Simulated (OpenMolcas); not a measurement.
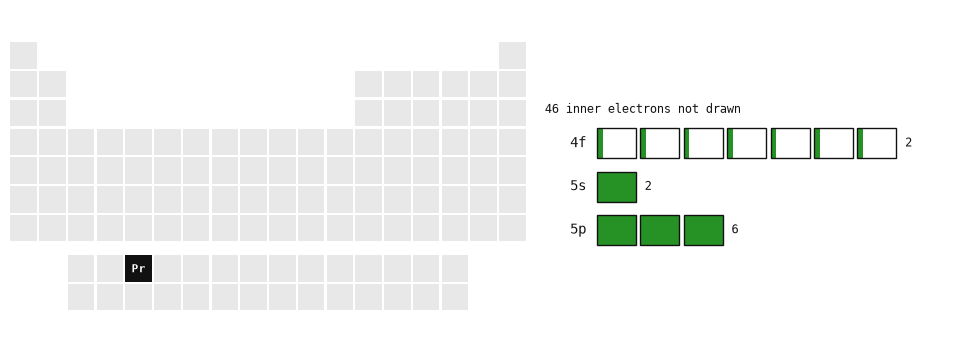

Left, the place of praseodymium in the periodic table; right, the outer shells of the leading configuration of the lowest level: a box for each of the 2l + 1 orbitals, shaded by the share of the shell that is filled, with the electron count at the right.

**Pr³⁺ complex: multiconfigurational calculation (part 1 of 2)**

System: Pr³⁺ with 2 ligands (Cl; linear, 2.64 Å), with no charges around it.
Method: state-averaged CASSCF, active space 2 electrons in the shell 4f, basis ANO-RCC-VDZP on the metal and ANO-RCC-VDZP on the ligands, DKH2 scalar Hamiltonian, spin-orbit coupling by RASSI with atomic mean-field integrals (OpenMolcas).

Input file:
```
&GATEWAY
Coord
3

Pr 0.0 0.0 0.0
Cl 0.000000 0.000000 2.640000
Cl 0.000000 0.000000 -2.640000
Basis=Pr.ANO-RCC-VDZP,Cl.ANO-RCC-VDZP
Group=XYZ
NoMove
AngMom=0.0 0.0 0.0
AMFI
RICD
&SEWARD
&RASSCF
FileOrb=start.orb
Symmetry=1
Spin=3
nActEl=2 0 0
Inactive=24 21
Ras2=0 7
CIRoot=21 21 1
SDav=21
CIMx=300
Iter=150 100
PrWF=0.3
OrbListing=Nothing
MaxOrb=0
LevShft=1.0
>>> COPY $Project.JobIph JOB001
&RASSCF
FileOrb=start.orb
Symmetry=1
Spin=1
nActEl=2 0 0
Inactive=24 21
Ras2=0 7
CIRoot=28 28 1
SDav=28
CIMx=300
Iter=150 100
PrWF=0.3
OrbListing=Nothing
MaxOrb=0
CIOnly
LevShft=1.0
>>> COPY $Project.JobIph JOB002
&RASSI
NrOfJobIphs=2 21 27
1 2 3 4 5 6 7 8 9 10 11 12 13 14 15 16 17 18 19 20 21
1 2 3 4 5 6 7 8 9 10 11 12 13 14 15 16 17 18 19 20 21 22 23 24 25 26 27
IphNames
JOB001
JOB002
EJob
SpinOrbit
DIPRint=1.0
SOCoupling=1000.0
Subsets=2
Property=9
'ANGMOM' 1 'ANGMOM' 2 'ANGMOM' 3 'MLTPL  1' 1 'MLTPL  1' 2 'MLTPL  1' 3
'AMFI' 1 'AMFI' 2 'AMFI' 3
SOProperty=3
'ANGMOM' 1 'ANGMOM' 2 'ANGMOM' 3
```

The file start.orb holds starting orbitals from an earlier step. A driver script formed the levels outside the program, from RASSI's spin-orbit matrix and the active-space energies, averaged over the components of each term or state.

Launched with:
```bash
OMP_NUM_THREADS=1 MOLCAS_MEM=2457 MOLCAS_PROJECT=a pymolcas a.inp > a.log  # once for each step of the input, in one work folder
```

Output (extracts):
```
--- SEWARD ---
Basis set label: PR.ANO-RCC...7S6P4D2F1G.

      Electronic valence basis set:
      ------------------
      Associated Effective Charge  59.000000 au
      Associated Actual Charge     59.000000 au
      Nuclear Model: Point charge

      Shell  nPrim  nBasis  Cartesian Spherical Contaminant
         s      25       7        X
         p      22       6        X
         d      15       4                 X
         f      11       2                 X
         g       4       1                 X
                  Relativistic Douglas-Kroll-Hess integrals:
                    - DKH order of Hamiltonian: 2
                    - DKH order of Properties : 0
                  Atomic mean-field integrals
--- RASSCF ---
Wave function specifications:
      -----------------------------

      Number of closed shell electrons          90
      Number of electrons in active shells       2
      Max number of holes in RAS1 space          0
      Max nr of electrons in RAS3 space          0
      Number of inactive orbitals               45
      Number of active orbitals                  7
      Number of secondary orbitals              52
      Spin quantum number                      1.0
      State symmetry                             1
Orbital specifications:
      -----------------------

      Symmetry species                           1   2
                                                ag  au
      Frozen orbitals                            0   0
      Inactive orbitals                         24  21
      Active orbitals                            0   7
      RAS1 orbitals                              0   0
      RAS2 orbitals                              0   7
      RAS3 orbitals                              0   0
      Secondary orbitals                        30  22
      Deleted orbitals                           0   0
      Number of basis functions                 54  50
      Number of CSFs                            21
      Number of root(s) required                21
      Iter CI   SX   CI       RASSCF       Energy    max ROT     max BLB   max BLB  Level Ln srch  Step   QN
          iter iter root      energy       change     param      element    value   shift minimum  type update
 Nr of preliminary CI iterations:   1
      Total energies have been shifted. Add               -10000.00 au
        1   1    9    0  -151.22491825    0.00E+00  -7.93E-02   24  27 1  2.37E-01*  0.91   0.00    SX    NO
        2   1    9    0  -151.46422977   -2.39E-01*  5.48E-02   24  27 1  1.66E-01*  0.93   0.00    SX    NO
        3   1    9    0  -151.52346154   -5.92E-02* -3.55E-02   24  27 1  1.11E-01*  0.96   0.00    SX    NO
        4   1    9    0  -151.54528937   -2.18E-02*  2.34E-02   24  27 1  7.40E-02*  0.98   0.00    SX    NO
        5   1    8    0  -151.55507237   -9.78E-03*  3.10E-02   24  27 1  4.99E-02*  0.99   2.50    LS   YES
        6   1    8    0  -151.56226348   -7.19E-03* -1.49E-02   20  28 1 -1.90E-02*  1.00   1.51    LS   YES
        7   1    8    0  -151.56320946   -9.46E-04*  4.86E-03   24  45 1  1.88E-02*  1.01   1.06    QN   YES
        8   1    8    0  -151.56421281   -1.00E-03*  5.32E-03   24  39 1 -1.19E-02*  1.01   2.13    LS   YES
        9   1    8    0  -151.56460517   -3.92E-04*  3.44E-03   24  39 1 -8.49E-03*  1.00   1.03    QN   YES
       10   1    7    0  -151.56475363   -1.48E-04*  4.28E-03   24  39 1 -6.30E-03*  1.00   2.27    LS   YES
       11   1    8    0  -151.56482025   -6.66E-05*  2.04E-03   24  39 1 -3.59E-03*  1.01   1.01    QN   YES
       12   1    7    0  -151.56486209   -4.18E-05*  1.31E-03   24  39 1 -2.43E-03*  1.01   1.65    LS   YES
       13   1    7    0  -151.56486973   -7.63E-06* -1.01E-03   15  42 2  1.88E-03*  1.00   1.00    QN   YES
       14   1    7    0  -151.56487957   -9.85E-06* -9.28E-04   24  39 1 -9.26E-04*  1.00   1.92    LS   YES
       15   1    6    0  -151.56488250   -2.92E-06* -2.07E-04    9  41 2 -7.38E-04*  1.00   1.00    QN   YES
       16   1    6    0  -151.56488334   -8.47E-07* -1.47E-04   24  45 1 -3.21E-04*  1.00   1.71    LS   YES
       17   1    6    0  -151.56488352   -1.76E-07*  8.47E-05    9  41 2  2.19E-04*  1.00   1.00    QN   YES
       18   1    5    0  -151.56488367   -1.49E-07*  6.03E-05    9  41 2  1.12E-04*  1.00   1.71    LS   YES
       19   1    5    0  -151.56488370   -3.14E-08*  3.83E-05   21  38 2 -7.92E-05   1.00   1.01    QN   YES
       20   1    5    0  -151.56488372   -2.06E-08*  3.81E-05   21  38 2 -4.11E-05   1.00   1.76    QN   YES
       21   1    4    0  -151.56488373   -7.97E-09   7.87E-06   24  45 1  1.60E-05   1.00   1.15    QN   YES
      Convergence after 21 iterations
       22   1    4    0  -151.56488373   -8.59E-10   7.87E-06   24  45 1  9.24E-06   1.00   1.15    QN   YES
      Natural orbitals and occupation numbers for root  1
      sym 2:   0.500000   0.000000   0.000000   0.500000   0.000000   0.500000   0.500000
      Natural orbitals and occupation numbers for root  2
      sym 2:   0.500000   0.000000  -0.000000   0.500000  -0.000000   0.500000   0.500000
      Natural orbitals and occupation numbers for root  3
      sym 2:   0.500000  -0.000000   0.500000   0.000000   0.500000  -0.000000   0.500000
::    RASSCF root number  1 Total energy: -10151.59837732
::    RASSCF root number  2 Total energy: -10151.59837732
::    RASSCF root number  3 Total energy: -10151.59390043
::    RASSCF root number  4 Total energy: -10151.59390043
::    RASSCF root number  5 Total energy: -10151.59063668
::    RASSCF root number  6 Total energy: -10151.59020034
::    RASSCF root number  7 Total energy: -10151.59020034
::    RASSCF root number  8 Total energy: -10151.58978839
::    RASSCF root number  9 Total energy: -10151.58978839
::    RASSCF root number 10 Total energy: -10151.58928259
::    RASSCF root number 11 Total energy: -10151.58928259
::    RASSCF root number 12 Total energy: -10151.56611326
::    RASSCF root number 13 Total energy: -10151.56475408
::    RASSCF root number 14 Total energy: -10151.56475408
::    RASSCF root number 15 Total energy: -10151.56422405
::    RASSCF root number 16 Total energy: -10151.56422405
::    RASSCF root number 17 Total energy: -10151.56335908
::    RASSCF root number 18 Total energy: -10151.56335908
::    RASSCF root number 19 Total energy: -10151.47308757
::    RASSCF root number 20 Total energy: -10151.46247414
::    RASSCF root number 21 Total energy: -10151.46247414
--- RASSCF ---
Wave function specifications:
      -----------------------------

      Number of closed shell electrons          90
      Number of electrons in active shells       2
      Max number of holes in RAS1 space          0
      Max nr of electrons in RAS3 space          0
      Number of inactive orbitals               45
      Number of active orbitals                  7
      Number of secondary orbitals              52
      Spin quantum number                      0.0
      State symmetry                             1
Orbital specifications:
      -----------------------

      Symmetry species                           1   2
                                                ag  au
      Frozen orbitals                            0   0
      Inactive orbitals                         24  21
      Active orbitals                            0   7
      RAS1 orbitals                              0   0
      RAS2 orbitals                              0   7
      RAS3 orbitals                              0   0
      Secondary orbitals                        30  22
      Deleted orbitals                           0   0
      Number of basis functions                 54  50
      Number of CSFs                            28
      Number of root(s) required                28
      Iter CI   SX   CI       RASSCF       Energy    max ROT     max BLB   max BLB  Level Ln srch  Step   QN
          iter iter root      energy       change     param      element    value   shift minimum  type update
 Nr of preliminary CI iterations:   1
        1   1    0    0-10151.50173818    0.00E+00   0.00E+00   24  31 2 -5.09E-03*  0.00   0.00    SX    NO
      Natural orbitals and occupation numbers for root  1
      sym 2:   0.454984   0.000000   0.272508   0.272508   0.272508   0.454984   0.272508
      Natural orbitals and occupation numbers for root  2
      sym 2:   0.454984  -0.000000   0.272508   0.272508   0.272508   0.454984   0.272508
      Natural orbitals and occupation numbers for root  3
      sym 2:   0.178996   0.035022   0.785982   0.035022   0.785982  -0.000000   0.178996
::    RASSCF root number  1 Total energy: -10151.56442348
::    RASSCF root number  2 Total energy: -10151.56442348
::    RASSCF root number  3 Total energy: -10151.56117492
::    RASSCF root number  4 Total energy: -10151.56117492
::    RASSCF root number  5 Total energy: -10151.56088671
::    RASSCF root number  6 Total energy: -10151.56088671
::    RASSCF root number  7 Total energy: -10151.56056442
::    RASSCF root number  8 Total energy: -10151.56017601
::    RASSCF root number  9 Total energy: -10151.56017601
::    RASSCF root number 10 Total energy: -10151.49890946
::    RASSCF root number 11 Total energy: -10151.49890946
::    RASSCF root number 12 Total energy: -10151.49759946
::    RASSCF root number 13 Total energy: -10151.49432607
::    RASSCF root number 14 Total energy: -10151.49432607
::    RASSCF root number 15 Total energy: -10151.48728984
::    RASSCF root number 16 Total energy: -10151.48728984
::    RASSCF root number 17 Total energy: -10151.48351769
::    RASSCF root number 18 Total energy: -10151.48351769
::    RASSCF root number 19 Total energy: -10151.47945088
::    RASSCF root number 20 Total energy: -10151.47945088
::    RASSCF root number 21 Total energy: -10151.47528465
::    RASSCF root number 22 Total energy: -10151.47528465
::    RASSCF root number 23 Total energy: -10151.47150223
::    RASSCF root number 24 Total energy: -10151.47150223
::    RASSCF root number 25 Total energy: -10151.46865905
::    RASSCF root number 26 Total energy: -10151.46865905
::    RASSCF root number 27 Total energy: -10151.46746256
::    RASSCF root number 28 Total energy: -10151.31184087
```

(Continued in part 2.) Outcome of the run: converged.

Time and hardware: the OpenMolcas run behind this (3 atoms in its input) took 15 s of wall time on one thread of Intel Xeon Platinum 8375C (Ice Lake). The host was shared with other jobs.
